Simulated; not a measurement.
Run report: Pr⁺, atomic calculation

- system: the praseodymium ion Pr⁺ in the configuration [Xe] 4f3 5d0.5 6s0.5 (4f: 3 up, 0 down, 5d: 0.5 up, 0 down, 6s: 0.5 up, 0 down).
- method: scalar-relativistic Kohn-Sham, SCAN, spin-polarised, spherical densities, finite nucleus (the in-house radial solver)

**Output**
```
1s      1   1.0000       -1539.21331478
2s      1   1.0000        -248.51011224
2p      1   3.0000        -222.22980898
3s      1   1.0000         -54.07566427
3p      1   3.0000         -45.68734369
3d      1   5.0000         -33.93281734
4s      1   1.0000         -11.04279621
4p      1   3.0000          -8.28870233
4d      1   5.0000          -4.34591764
4f      1   3.0000          -0.24621111
5s      1   1.0000          -1.66119254
5p      1   3.0000          -0.99948574
5d      1   0.5000          -0.25810671
6s      1   0.5000          -0.29592773
1s      2   1.0000       -1539.21307066
2s      2   1.0000        -248.50902442
2p      2   3.0000        -222.22900565
3s      2   1.0000         -54.04308376
3p      2   3.0000         -45.65376383
3d      2   5.0000         -33.90503136
4s      2   1.0000         -10.95163318
4p      2   3.0000          -8.19435643
4d      2   5.0000          -4.24440092
4f      2   0.0000          -0.14024048
5s      2   1.0000          -1.61803697
5p      2   3.0000          -0.96127744
5d      2   0.0000          -0.18715394
6s      2   0.0000          -0.20730799
Etot -9238.296350725019
Ekin 9811.432154607228
Encl -22401.172649959364
Eh 3568.292571558763
Exc -216.84842693164518
err 5.4304928890833335e-06
it 16
```

**Orbitals**

```csv
orbital,occupation,energy (eV),⟨r⟩ (bohr),outer maximum (bohr)
1s up,1,−41884.1,0.02410,0.0154
1s down,1,−41884.1,0.02410,0.0154
2s up,1,−6762.3,0.1030,0.0872
2s down,1,−6762.3,0.1030,0.0872
2p up,3,−6047.2,0.09055,0.0703
2p down,3,−6047.2,0.09055,0.0703
3s up,1,−1471.5,0.2718,0.249
3s down,1,−1470.6,0.2717,0.249
3p up,3,−1243.2,0.2702,0.244
3p down,3,−1242.3,0.2701,0.244
3d up,5,−923.359,0.2476,0.201
3d down,5,−922.603,0.2474,0.201
4s up,1,−300.490,0.6227,0.579
4s down,1,−298.009,0.6225,0.579
4p up,3,−225.547,0.6596,0.605
4p down,3,−222.980,0.6593,0.604
4d up,5,−118.258,0.7281,0.636
4d down,5,−115.496,0.7279,0.635
5s up,1,−45.203,1.504,1.34
5s down,1,−44.029,1.526,1.36
5p up,3,−27.197,1.768,1.54
5p down,3,−26.158,1.775,1.54
6s up,0.5,−8.053,4.042,3.60
5d up,0.5,−7.023,2.942,2.25
4f up,3,−6.700,1.174,0.692
```

**Slater integrals of the outer shells (hartree)**

```tsv
integral	value
F0(4f,4f)	0.8158
F2(4f,4f)	0.3676
F4(4f,4f)	0.2270
F6(4f,4f)	0.1623
F0(4f,5d)	0.3951
F2(4f,5d)	0.1062
F4(4f,5d)	0.0546
G1(4f,5d)	0.0697
G3(4f,5d)	0.0493
G5(4f,5d)	0.0359
F0(4f,6s)	0.2865
G3(4f,6s)	0.0159
F0(4f,5p)	0.5864
F2(4f,5p)	0.2221
```

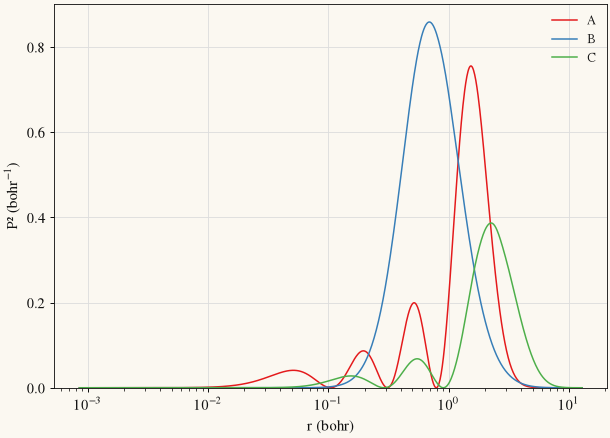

Fig. 1: The radial probability densities P² of 5p up, 4f up and 5d up. A is 5p up; B is 4f up; C is 5d up. 4f up: outer maximum at 0.692 bohr, ⟨r⟩ = 1.17 bohr, 0 nodes, eigenvalue −6.70 eV; 5p up: outer maximum at 1.54 bohr, ⟨r⟩ = 1.77 bohr, 3 nodes, eigenvalue −27.2 eV; 5d up: outer maximum at 2.25 bohr, ⟨r⟩ = 2.94 bohr, 2 nodes, eigenvalue −7.02 eV.

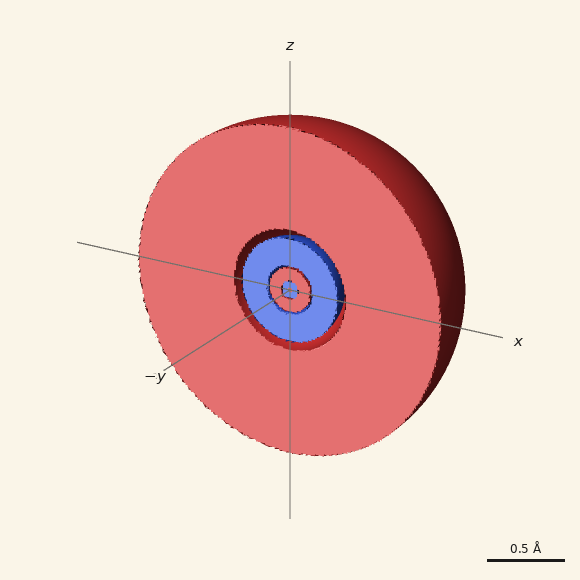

Fig. 2: One occupied orbital of up spin is shown. The surface of constant |ψ| that holds about 90 % of the electron is drawn, red where ψ is positive and blue where it is negative, with the half in front of the xz plane cut away and the cut face painted. The radial function comes from the spherical calculation and is multiplied by a real spherical harmonic; the overall sign is chosen so that the largest lobe of P(r) is positive; at the scalar-relativistic level it is the large component. It is 5s of up spin. It has no angular node and 4 radial nodes, at r = 0.0296, 0.117, 0.308 and 0.737 bohr; only the outer 3 can be made out at this scale. The outermost maximum of P² lies at 1.34 bohr, ⟨r⟩ = 1.50 bohr, 90 % of the charge lies within 2.17 bohr, and the eigenvalue is −45.2 eV, with 1 electron in the shell for this spin.

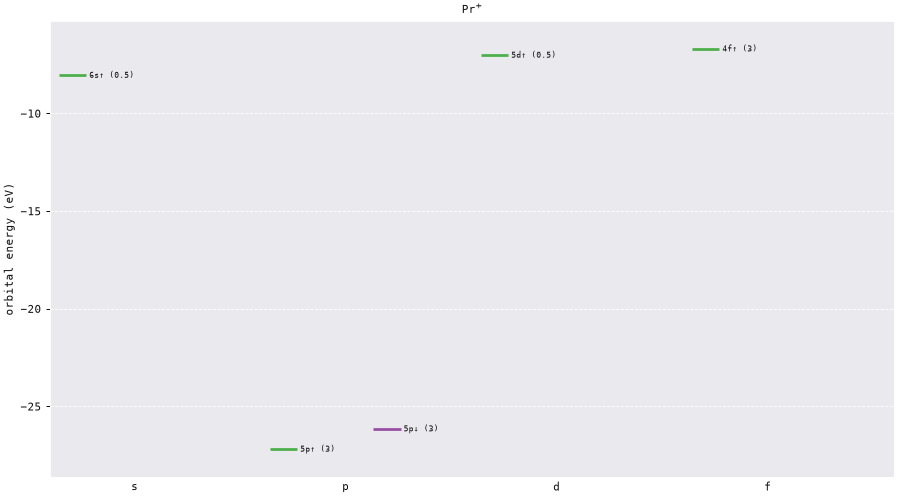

Fig. 3: The outer levels are drawn by angular momentum (occupations in brackets, up spins at the left of each column and down spins at the right). The highest occupied level is 4f up at −6.70 eV. From the top down the occupied levels run 4f up (−6.70 eV), 5d up (−7.02 eV), 6s up (−8.05 eV), 5p down (−26.2 eV), 5p up (−27.2 eV). The largest exchange splitting (down less up) among the shells drawn in both spins is that of 5p, 1.04 eV.

**Input**
```
Z 59
configuration [Xe] 4f3 5d0.5 6s0.5
relativity scalar-relativistic
functional scan,scan
spin polarised
nucleus finite rms 4.8919 fm
c 137.035999084
```

Energies in input and log are in hartree, lengths in bohr (the nuclear radius in fm).

**Results in brief**

```tsv
quantity	value
outcome	converged
total energy	−9238.2964 hartree
kinetic energy	9811.4322 hartree
electron–nucleus energy	−22401.1726 hartree
Hartree energy	3568.2926 hartree
exchange–correlation energy	−216.848427 hartree
radius at density 0.001 e/bohr³	4.38 bohr
SCF iterations	16
hardware	1 CPU thread, shared host
```

Run time: the run behind this took 0.31 s of wall time on one thread (processor not recorded).
